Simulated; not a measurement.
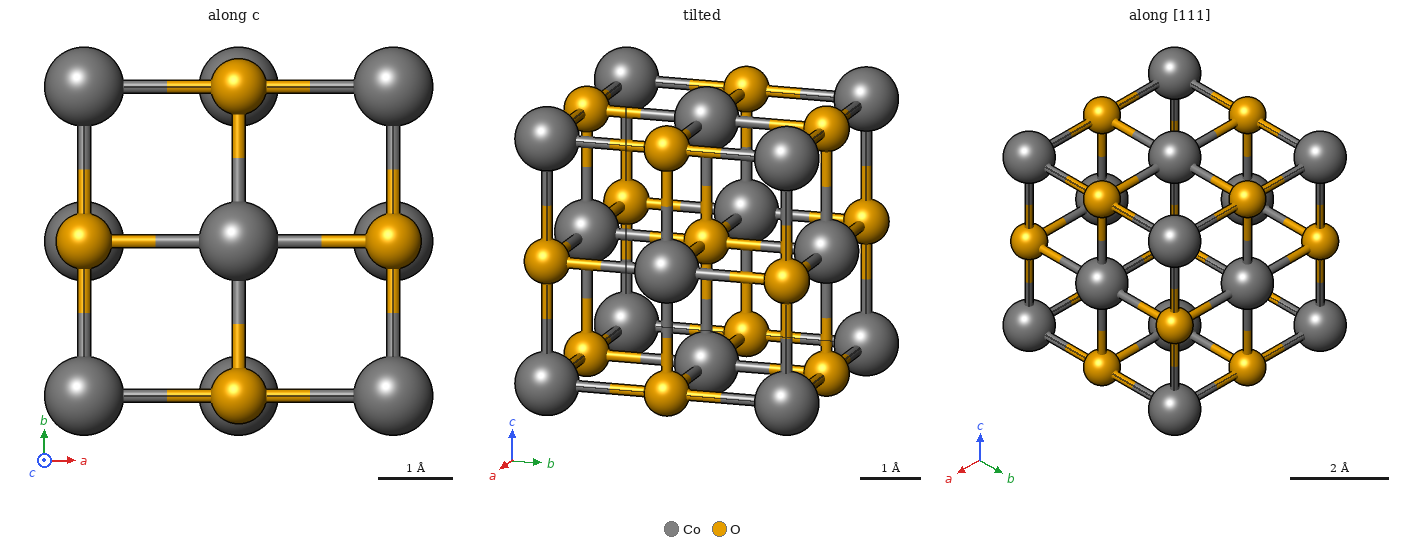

Ball-and-stick representation of a periodic structure, projected along the c axis, slightly off an axis and along [111]. The conventional unit cell is drawn as a box.

Edges and angles: a = 4.21 Å, b = 4.21 Å, c = 4.21 Å, α = 90.00°, β = 90.00°, γ = 90.00°.

**What composition does the cell have?**

CoO. The cell holds 4 Co, 4 O, counting shared atoms by their share.

**State the lattice type.**

Face-centred cubic.

**Space group?**

Fm-3m (No. 225), with Co on 4a and O on 4b.

**Which textbook structure type do you recognise?**

Rock salt (NaCl type).

**What does the coordination shell of O look like?**

Each O has six Co in an octahedral arrangement at about 2.1 Å.

**Describe the connectivity.**

The bonds build a three-dimensional framework.

The structure comes from a textbook structure type filled with these elements (whether it is the usual form wasn't checked). It is drawn as it came out of a relaxation with the program, DFT r2SCAN, scalar-relativistic, plane waves, PAW.

Cost: the r2SCAN cell relaxation behind this (2 atoms in its input) took 52 s of wall time on one thread of Arm Neoverse V2, with a peak memory of 0.43 GiB. The host was shared with other jobs. The program was a development build.
